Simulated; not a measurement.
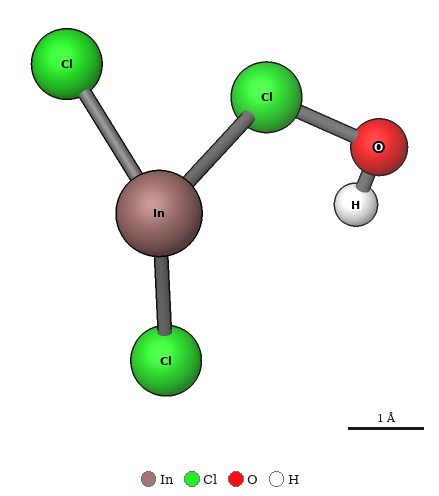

*The structure as given in the input (ball-and-stick view, seen at a tilt). Sticks mark near contacts.*

**InHCl3O: molecular dynamics (part 1 of 3)**

System: InHCl3O, multiplicity 2.
Method: UKS PBE/def2-SVP.

It belongs to a series of runs on one base structure; here: dynamics from the highest image of the converged band.

## Input
```yaml
crystal:
  periodic: [false, false, false]
  atoms:
    - { symbol: In, position_ang: [-0.494541, 0.652143, -0.047675] }
    - { symbol: Cl, position_ang: [0.907773, 0.119395, 2.353273] }
    - { symbol: Cl, position_ang: [1.871735, 0.078034, -0.443656] }
    - { symbol: Cl, position_ang: [-2.147643, -1.070368, 0.396239] }
    - { symbol: O, position_ang: [-0.049179, 0.111109, 3.81353] }
    - { symbol: H, position_ang: [-0.602545, -0.691412, 3.675391] }
magnetization:
  spin_polarized: true
  initial_magnetization: 1
basis:
  gaussian: { orbitals: def2-SVP }
hamiltonian:
  xc: pbe
md:
  timestep: 0.5
  n_steps: 200
  ensemble: nve
  temperature: 300.0
  initial_velocities: maxwell_boltzmann
  seed: 2446
```

Command:
```bash
dft run input.yaml --threads 4 --pin off --max-ram 5120MiB --backend cpu --events-out ev --progress --plain --runs-dir out
```

## The program's output
```
Engine: dft, aarch64-unknown-linux-gnu
Functional definition: PBE
  parameter kappa = 0.804
  parameter beta = 0.06672455060314922
  exchange = pbe_x(kappa = kappa, mu = beta*pi^2/3)
  correlation = pbe_c(beta = beta)
1102 factors; their error is unknown
mean field evaluation 1: about -44769.8739 eV, gradient 3.5e1 eV
mean field evaluation 2: about -44685.3856 eV, gradient 1.1e2 eV
mean field evaluation 4: about -44773.7941 eV, gradient 1.4e1 eV
mean field evaluation 8: about -44774.8986 eV, gradient 6.4e-1 eV
mean field evaluation 16: about -44774.8572 eV, gradient 7.1e-4 eV
mean field -44774.85715179 eV, -1645.4456508399 hartree, gradient 4.1e-5 eV, S^2 0.751752; 1 other end points of the search recorded, 0 dependent functions left out
the calculation of the forces begins
reference -44774.85719209 eV, -1645.4456523209 hartree; 41, 40 occupied and 58, 59 virtual orbitals, 1102 factors
md step     0: t =     0.00 fs  T =   300.0 K  F+E_penalty+E_count = -44774.85715179 eV  E_kin = 0.155112 eV  conserved = -44774.70203979 eV  (48 SCF iters)
these checks for a lower state are left out or cut short: starts, cluster_reference, orbital_swaps, neighbouring_geometries, increment
1102 factors; their error is unknown
mean field -44774.85583241 eV, -1645.4456023536 hartree, gradient 7.3e-5 eV, S^2 0.751753; 0 other end points of the search recorded, 0 dependent functions left out
the calculation of the forces begins
reference -44774.85587275 eV, -1645.4456038361 hartree; 41, 40 occupied and 58, 59 virtual orbitals, 1102 factors
md step     1: t =     0.50 fs  T =   297.5 K  F+E_penalty+E_count = -44774.85583241 eV  E_kin = 0.153821 eV  conserved = -44774.70201095 eV  (31 SCF iters)
[... from here on the SCF iterations and repeated set-up lines of each step are left out, up to the last step ...]
md step     2: t =     1.00 fs  T =   291.7 K  F+E_penalty+E_count = -44774.85275775 eV  E_kin = 0.150815 eV  conserved = -44774.70194256 eV  (31 SCF iters)
md step     3: t =     1.50 fs  T =   284.6 K  F+E_penalty+E_count = -44774.84899531 eV  E_kin = 0.147131 eV  conserved = -44774.70186471 eV  (31 SCF iters)
md step     4: t =     2.00 fs  T =   278.4 K  F+E_penalty+E_count = -44774.84576845 eV  E_kin = 0.143962 eV  conserved = -44774.70180672 eV  (31 SCF iters)
md step     5: t =     2.50 fs  T =   275.0 K  F+E_penalty+E_count = -44774.84399418 eV  E_kin = 0.142206 eV  conserved = -44774.70178782 eV  (27 SCF iters)
md step     6: t =     3.00 fs  T =   274.9 K  F+E_penalty+E_count = -44774.84397215 eV  E_kin = 0.142158 eV  conserved = -44774.70181366 eV  (28 SCF iters)
md step     7: t =     3.50 fs  T =   277.4 K  F+E_penalty+E_count = -44774.84529352 eV  E_kin = 0.143418 eV  conserved = -44774.70187529 eV  (31 SCF iters)
md step     8: t =     4.00 fs  T =   280.5 K  F+E_penalty+E_count = -44774.84698709 eV  E_kin = 0.145036 eV  conserved = -44774.70195072 eV  (31 SCF iters)
md step     9: t =     4.50 fs  T =   282.1 K  F+E_penalty+E_count = -44774.84787543 eV  E_kin = 0.145866 eV  conserved = -44774.70200920 eV  (31 SCF iters)
md step    10: t =     5.00 fs  T =   280.5 K  F+E_penalty+E_count = -44774.84705742 eV  E_kin = 0.145035 eV  conserved = -44774.70202207 eV  (30 SCF iters)
md step    11: t =     5.50 fs  T =   275.4 K  F+E_penalty+E_count = -44774.84435136 eV  E_kin = 0.142375 eV  conserved = -44774.70197647 eV  (30 SCF iters)
md step    12: t =     6.00 fs  T =   268.0 K  F+E_penalty+E_count = -44774.84047968 eV  E_kin = 0.138592 eV  conserved = -44774.70188758 eV  (30 SCF iters)
md step    13: t =     6.50 fs  T =   261.1 K  F+E_penalty+E_count = -44774.83682051 eV  E_kin = 0.135023 eV  conserved = -44774.70179735 eV  (31 SCF iters)
md step    14: t =     7.00 fs  T =   257.2 K  F+E_penalty+E_count = -44774.83475953 eV  E_kin = 0.133006 eV  conserved = -44774.70175402 eV  (26 SCF iters)
md step    15: t =     7.50 fs  T =   257.6 K  F+E_penalty+E_count = -44774.83495924 eV  E_kin = 0.133177 eV  conserved = -44774.70178203 eV  (27 SCF iters)
md step    16: t =     8.00 fs  T =   261.3 K  F+E_penalty+E_count = -44774.83699152 eV  E_kin = 0.135126 eV  conserved = -44774.70186539 eV  (30 SCF iters)
md step    17: t =     8.50 fs  T =   266.2 K  F+E_penalty+E_count = -44774.83957758 eV  E_kin = 0.137619 eV  conserved = -44774.70195862 eV  (30 SCF iters)
md step    18: t =     9.00 fs  T =   269.3 K  F+E_penalty+E_count = -44774.84127497 eV  E_kin = 0.139259 eV  conserved = -44774.70201592 eV  (30 SCF iters)
md step    19: t =     9.50 fs  T =   269.2 K  F+E_penalty+E_count = -44774.84118106 eV  E_kin = 0.139166 eV  conserved = -44774.70201533 eV  (30 SCF iters)
md step    20: t =    10.00 fs  T =   265.6 K  F+E_penalty+E_count = -44774.83928398 eV  E_kin = 0.137320 eV  conserved = -44774.70196427 eV  (30 SCF iters)
md step    21: t =    10.50 fs  T =   260.1 K  F+E_penalty+E_count = -44774.83636376 eV  E_kin = 0.134474 eV  conserved = -44774.70188928 eV  (30 SCF iters)
md step    22: t =    11.00 fs  T =   254.8 K  F+E_penalty+E_count = -44774.83358559 eV  E_kin = 0.131764 eV  conserved = -44774.70182194 eV  (27 SCF iters)
md step    23: t =    11.50 fs  T =   251.9 K  F+E_penalty+E_count = -44774.83200630 eV  E_kin = 0.130219 eV  conserved = -44774.70178689 eV  (27 SCF iters)
md step    24: t =    12.00 fs  T =   252.2 K  F+E_penalty+E_count = -44774.83217819 eV  E_kin = 0.130382 eV  conserved = -44774.70179633 eV  (27 SCF iters)
md step    25: t =    12.50 fs  T =   255.5 K  F+E_penalty+E_count = -44774.83395114 eV  E_kin = 0.132103 eV  conserved = -44774.70184774 eV  (27 SCF iters)
md step    26: t =    13.00 fs  T =   260.3 K  F+E_penalty+E_count = -44774.83651364 eV  E_kin = 0.134589 eV  conserved = -44774.70192435 eV  (30 SCF iters)
md step    27: t =    13.50 fs  T =   264.3 K  F+E_penalty+E_count = -44774.83866546 eV  E_kin = 0.136668 eV  conserved = -44774.70199781 eV  (30 SCF iters)
md step    28: t =    14.00 fs  T =   265.4 K  F+E_penalty+E_count = -44774.83926632 eV  E_kin = 0.137230 eV  conserved = -44774.70203658 eV  (30 SCF iters)
md step    29: t =    14.50 fs  T =   262.5 K  F+E_penalty+E_count = -44774.83772835 eV  E_kin = 0.135710 eV  conserved = -44774.70201866 eV  (30 SCF iters)
md step    30: t =    15.00 fs  T =   256.1 K  F+E_penalty+E_count = -44774.83434702 eV  E_kin = 0.132401 eV  conserved = -44774.70194602 eV  (30 SCF iters)
md step    31: t =    15.50 fs  T =   248.3 K  F+E_penalty+E_count = -44774.83025458 eV  E_kin = 0.128404 eV  conserved = -44774.70185052 eV  (60 SCF iters)
md step    32: t =    16.00 fs  T =   242.0 K  F+E_penalty+E_count = -44774.82692139 eV  E_kin = 0.125140 eV  conserved = -44774.70178137 eV  (27 SCF iters)
md step    33: t =    16.50 fs  T =   239.1 K  F+E_penalty+E_count = -44774.82540637 eV  E_kin = 0.123630 eV  conserved = -44774.70177642 eV  (26 SCF iters)
md step    34: t =    17.00 fs  T =   239.7 K  F+E_penalty+E_count = -44774.82578636 eV  E_kin = 0.123949 eV  conserved = -44774.70183702 eV  (26 SCF iters)
md step    35: t =    17.50 fs  T =   242.2 K  F+E_penalty+E_count = -44774.82713513 eV  E_kin = 0.125208 eV  conserved = -44774.70192707 eV  (30 SCF iters)
md step    36: t =    18.00 fs  T =   243.8 K  F+E_penalty+E_count = -44774.82806477 eV  E_kin = 0.126067 eV  conserved = -44774.70199769 eV  (30 SCF iters)
md step    37: t =    18.50 fs  T =   242.6 K  F+E_penalty+E_count = -44774.82747163 eV  E_kin = 0.125456 eV  conserved = -44774.70201569 eV  (30 SCF iters)
md step    38: t =    19.00 fs  T =   238.0 K  F+E_penalty+E_count = -44774.82505394 eV  E_kin = 0.123076 eV  conserved = -44774.70197774 eV  (30 SCF iters)
md step    39: t =    19.50 fs  T =   231.1 K  F+E_penalty+E_count = -44774.82138076 eV  E_kin = 0.119476 eV  conserved = -44774.70190485 eV  (30 SCF iters)
md step    40: t =    20.00 fs  T =   223.9 K  F+E_penalty+E_count = -44774.81757602 eV  E_kin = 0.115747 eV  conserved = -44774.70182853 eV  (27 SCF iters)
md step    41: t =    20.50 fs  T =   218.6 K  F+E_penalty+E_count = -44774.81482829 eV  E_kin = 0.113051 eV  conserved = -44774.70177765 eV  (26 SCF iters)
md step    42: t =    21.00 fs  T =   216.9 K  F+E_penalty+E_count = -44774.81393617 eV  E_kin = 0.112167 eV  conserved = -44774.70176942 eV  (26 SCF iters)
md step    43: t =    21.50 fs  T =   219.0 K  F+E_penalty+E_count = -44774.81502880 eV  E_kin = 0.113222 eV  conserved = -44774.70180661 eV  (26 SCF iters)
md step    44: t =    22.00 fs  T =   223.7 K  F+E_penalty+E_count = -44774.81752150 eV  E_kin = 0.115645 eV  conserved = -44774.70187682 eV  (26 SCF iters)
md step    45: t =    22.50 fs  T =   228.9 K  F+E_penalty+E_count = -44774.82031644 eV  E_kin = 0.118362 eV  conserved = -44774.70195471 eV  (30 SCF iters)
md step    46: t =    23.00 fs  T =   232.5 K  F+E_penalty+E_count = -44774.82220736 eV  E_kin = 0.120199 eV  conserved = -44774.70200833 eV  (30 SCF iters)
md step    47: t =    23.50 fs  T =   232.8 K  F+E_penalty+E_count = -44774.82237974 eV  E_kin = 0.120369 eV  conserved = -44774.70201108 eV  (30 SCF iters)
md step    48: t =    24.00 fs  T =   229.9 K  F+E_penalty+E_count = -44774.82081664 eV  E_kin = 0.118860 eV  conserved = -44774.70195637 eV  (30 SCF iters)
md step    49: t =    24.50 fs  T =   225.4 K  F+E_penalty+E_count = -44774.81838337 eV  E_kin = 0.116516 eV  conserved = -44774.70186748 eV  (30 SCF iters)
md step    50: t =    25.00 fs  T =   221.8 K  F+E_penalty+E_count = -44774.81645549 eV  E_kin = 0.114664 eV  conserved = -44774.70179102 eV  (26 SCF iters)
md step    51: t =    25.50 fs  T =   221.3 K  F+E_penalty+E_count = -44774.81620465 eV  E_kin = 0.114433 eV  conserved = -44774.70177143 eV  (26 SCF iters)
md step    52: t =    26.00 fs  T =   224.6 K  F+E_penalty+E_count = -44774.81792950 eV  E_kin = 0.116108 eV  conserved = -44774.70182176 eV  (26 SCF iters)
md step    53: t =    26.50 fs  T =   230.1 K  F+E_penalty+E_count = -44774.82086036 eV  E_kin = 0.118946 eV  conserved = -44774.70191439 eV  (30 SCF iters)
md step    54: t =    27.00 fs  T =   235.1 K  F+E_penalty+E_count = -44774.82357304 eV  E_kin = 0.121573 eV  conserved = -44774.70200008 eV  (30 SCF iters)
md step    55: t =    27.50 fs  T =   237.3 K  F+E_penalty+E_count = -44774.82473612 eV  E_kin = 0.122698 eV  conserved = -44774.70203793 eV  (30 SCF iters)
md step    56: t =    28.00 fs  T =   235.4 K  F+E_penalty+E_count = -44774.82373989 eV  E_kin = 0.121724 eV  conserved = -44774.70201627 eV  (31 SCF iters)
md step    57: t =    28.50 fs  T =   230.1 K  F+E_penalty+E_count = -44774.82089942 eV  E_kin = 0.118949 eV  conserved = -44774.70195040 eV  (30 SCF iters)
md step    58: t =    29.00 fs  T =   223.1 K  F+E_penalty+E_count = -44774.81722814 eV  E_kin = 0.115357 eV  conserved = -44774.70187068 eV  (30 SCF iters)
md step    59: t =    29.50 fs  T =   216.9 K  F+E_penalty+E_count = -44774.81396763 eV  E_kin = 0.112159 eV  conserved = -44774.70180824 eV  (26 SCF iters)
md step    60: t =    30.00 fs  T =   213.4 K  F+E_penalty+E_count = -44774.81209886 eV  E_kin = 0.110314 eV  conserved = -44774.70178440 eV  (26 SCF iters)
md step    61: t =    30.50 fs  T =   213.1 K  F+E_penalty+E_count = -44774.81199778 eV  E_kin = 0.110191 eV  conserved = -44774.70180664 eV  (26 SCF iters)
md step    62: t =    31.00 fs  T =   215.5 K  F+E_penalty+E_count = -44774.81331447 eV  E_kin = 0.111447 eV  conserved = -44774.70186725 eV  (26 SCF iters)
md step    63: t =    31.50 fs  T =   218.9 K  F+E_penalty+E_count = -44774.81509927 eV  E_kin = 0.113155 eV  conserved = -44774.70194473 eV  (30 SCF iters)
md step    64: t =    32.00 fs  T =   220.8 K  F+E_penalty+E_count = -44774.81615123 eV  E_kin = 0.114143 eV  conserved = -44774.70200779 eV  (30 SCF iters)
md step    65: t =    32.50 fs  T =   219.5 K  F+E_penalty+E_count = -44774.81550957 eV  E_kin = 0.113483 eV  conserved = -44774.70202612 eV  (30 SCF iters)
md step    66: t =    33.00 fs  T =   214.6 K  F+E_penalty+E_count = -44774.81292277 eV  E_kin = 0.110938 eV  conserved = -44774.70198438 eV  (30 SCF iters)
md step    67: t =    33.50 fs  T =   207.3 K  F+E_penalty+E_count = -44774.80907071 eV  E_kin = 0.107175 eV  conserved = -44774.70189548 eV  (30 SCF iters)
md step    68: t =    34.00 fs  T =   200.3 K  F+E_penalty+E_count = -44774.80534749 eV  E_kin = 0.103547 eV  conserved = -44774.70180098 eV  (26 SCF iters)
md step    69: t =    34.50 fs  T =   196.2 K  F+E_penalty+E_count = -44774.80321598 eV  E_kin = 0.101465 eV  conserved = -44774.70175121 eV  (25 SCF iters)
md step    70: t =    35.00 fs  T =   196.6 K  F+E_penalty+E_count = -44774.80344238 eV  E_kin = 0.101668 eV  conserved = -44774.70177410 eV  (25 SCF iters)
md step    71: t =    35.50 fs  T =   200.8 K  F+E_penalty+E_count = -44774.80567524 eV  E_kin = 0.103819 eV  conserved = -44774.70185603 eV  (25 SCF iters)
md step    72: t =    36.00 fs  T =   206.4 K  F+E_penalty+E_count = -44774.80864926 eV  E_kin = 0.106698 eV  conserved = -44774.70195147 eV  (26 SCF iters)
md step    73: t =    36.50 fs  T =   210.5 K  F+E_penalty+E_count = -44774.81087486 eV  E_kin = 0.108862 eV  conserved = -44774.70201237 eV  (30 SCF iters)
md step    74: t =    37.00 fs  T =   211.5 K  F+E_penalty+E_count = -44774.81137587 eV  E_kin = 0.109361 eV  conserved = -44774.70201470 eV  (71 SCF iters)
md step    75: t =    37.50 fs  T =   209.1 K  F+E_penalty+E_count = -44774.81007722 eV  E_kin = 0.108113 eV  conserved = -44774.70196463 eV  (30 SCF iters)
md step    76: t =    38.00 fs  T =   204.7 K  F+E_penalty+E_count = -44774.80772709 eV  E_kin = 0.105838 eV  conserved = -44774.70188898 eV  (26 SCF iters)
md step    77: t =    38.50 fs  T =   200.5 K  F+E_penalty+E_count = -44774.80548951 eV  E_kin = 0.103670 eV  conserved = -44774.70181985 eV  (25 SCF iters)
md step    78: t =    39.00 fs  T =   198.5 K  F+E_penalty+E_count = -44774.80443967 eV  E_kin = 0.102656 eV  conserved = -44774.70178323 eV  (26 SCF iters)
md step    79: t =    39.50 fs  T =   199.9 K  F+E_penalty+E_count = -44774.80515114 eV  E_kin = 0.103359 eV  conserved = -44774.70179188 eV  (26 SCF iters)
md step    80: t =    40.00 fs  T =   204.3 K  F+E_penalty+E_count = -44774.80748738 eV  E_kin = 0.105644 eV  conserved = -44774.70184358 eV  (26 SCF iters)
md step    81: t =    40.50 fs  T =   210.3 K  F+E_penalty+E_count = -44774.81063760 eV  E_kin = 0.108716 eV  conserved = -44774.70192142 eV  (27 SCF iters)
md step    82: t =    41.00 fs  T =   215.4 K  F+E_penalty+E_count = -44774.81339117 eV  E_kin = 0.111395 eV  conserved = -44774.70199648 eV  (30 SCF iters)
md step    83: t =    41.50 fs  T =   217.7 K  F+E_penalty+E_count = -44774.81459418 eV  E_kin = 0.112558 eV  conserved = -44774.70203665 eV  (30 SCF iters)
md step    84: t =    42.00 fs  T =   215.9 K  F+E_penalty+E_count = -44774.81365145 eV  E_kin = 0.111632 eV  conserved = -44774.70201923 eV  (30 SCF iters)
md step    85: t =    42.50 fs  T =   210.7 K  F+E_penalty+E_count = -44774.81086428 eV  E_kin = 0.108918 eV  conserved = -44774.70194637 eV  (30 SCF iters)
md step    86: t =    43.00 fs  T =   204.1 K  F+E_penalty+E_count = -44774.80738027 eV  E_kin = 0.105530 eV  conserved = -44774.70185054 eV  (30 SCF iters)
md step    87: t =    43.50 fs  T =   199.0 K  F+E_penalty+E_count = -44774.80468161 eV  E_kin = 0.102899 eV  conserved = -44774.70178227 eV  (26 SCF iters)
md step    88: t =    44.00 fs  T =   197.4 K  F+E_penalty+E_count = -44774.80381868 eV  E_kin = 0.102039 eV  conserved = -44774.70177943 eV  (25 SCF iters)
md step    89: t =    44.50 fs  T =   199.2 K  F+E_penalty+E_count = -44774.80483633 eV  E_kin = 0.102994 eV  conserved = -44774.70184254 eV  (26 SCF iters)
md step    90: t =    45.00 fs  T =   202.8 K  F+E_penalty+E_count = -44774.80676626 eV  E_kin = 0.104832 eV  conserved = -44774.70193412 eV  (26 SCF iters)
md step    91: t =    45.50 fs  T =   205.4 K  F+E_penalty+E_count = -44774.80819087 eV  E_kin = 0.106187 eV  conserved = -44774.70200422 eV  (30 SCF iters)
md step    92: t =    46.00 fs  T =   205.0 K  F+E_penalty+E_count = -44774.80800491 eV  E_kin = 0.105985 eV  conserved = -44774.70201999 eV  (30 SCF iters)
md step    93: t =    46.50 fs  T =   201.1 K  F+E_penalty+E_count = -44774.80593077 eV  E_kin = 0.103952 eV  conserved = -44774.70197909 eV  (30 SCF iters)
md step    94: t =    47.00 fs  T =   194.7 K  F+E_penalty+E_count = -44774.80257278 eV  E_kin = 0.100669 eV  conserved = -44774.70190399 eV  (26 SCF iters)
md step    95: t =    47.50 fs  T =   188.1 K  F+E_penalty+E_count = -44774.79908233 eV  E_kin = 0.097255 eV  conserved = -44774.70182692 eV  (26 SCF iters)
md step    96: t =    48.00 fs  T =   183.5 K  F+E_penalty+E_count = -44774.79665533 eV  E_kin = 0.094878 eV  conserved = -44774.70177690 eV  (26 SCF iters)
md step    97: t =    48.50 fs  T =   182.4 K  F+E_penalty+E_count = -44774.79607430 eV  E_kin = 0.094303 eV  conserved = -44774.70177091 eV  (23 SCF iters)
md step    98: t =    49.00 fs  T =   184.9 K  F+E_penalty+E_count = -44774.79743420 eV  E_kin = 0.095623 eV  conserved = -44774.70181084 eV  (26 SCF iters)
md step    99: t =    49.50 fs  T =   190.0 K  F+E_penalty+E_count = -44774.80011111 eV  E_kin = 0.098228 eV  conserved = -44774.70188324 eV  (26 SCF iters)
md step   100: t =    50.00 fs  T =   195.4 K  F+E_penalty+E_count = -44774.80298006 eV  E_kin = 0.101019 eV  conserved = -44774.70196146 eV  (26 SCF iters)
md step   101: t =    50.50 fs  T =   198.9 K  F+E_penalty+E_count = -44774.80483803 eV  E_kin = 0.102825 eV  conserved = -44774.70201301 eV  (30 SCF iters)
md step   102: t =    51.00 fs  T =   199.0 K  F+E_penalty+E_count = -44774.80491372 eV  E_kin = 0.102902 eV  conserved = -44774.70201153 eV  (30 SCF iters)
md step   103: t =    51.50 fs  T =   196.0 K  F+E_penalty+E_count = -44774.80326649 eV  E_kin = 0.101314 eV  conserved = -44774.70195220 eV  (30 SCF iters)
md step   104: t =    52.00 fs  T =   191.4 K  F+E_penalty+E_count = -44774.80084171 eV  E_kin = 0.098981 eV  conserved = -44774.70186092 eV  (26 SCF iters)
md step   105: t =    52.50 fs  T =   188.1 K  F+E_penalty+E_count = -44774.79905721 eV  E_kin = 0.097271 eV  conserved = -44774.70178631 eV  (26 SCF iters)
md step   106: t =    53.00 fs  T =   188.2 K  F+E_penalty+E_count = -44774.79905994 eV  E_kin = 0.097288 eV  conserved = -44774.70177206 eV  (26 SCF iters)
md step   107: t =    53.50 fs  T =   191.9 K  F+E_penalty+E_count = -44774.80106602 eV  E_kin = 0.099238 eV  conserved = -44774.70182824 eV  (26 SCF iters)
```

Timing: the PBE/def2-SVP dynamics run behind this (6 atoms in its input) took 5.3 min of wall time on 4 threads of Arm Neoverse V1, with a peak memory of 0.2 GiB. The host was shared with other jobs. The program was a development build.
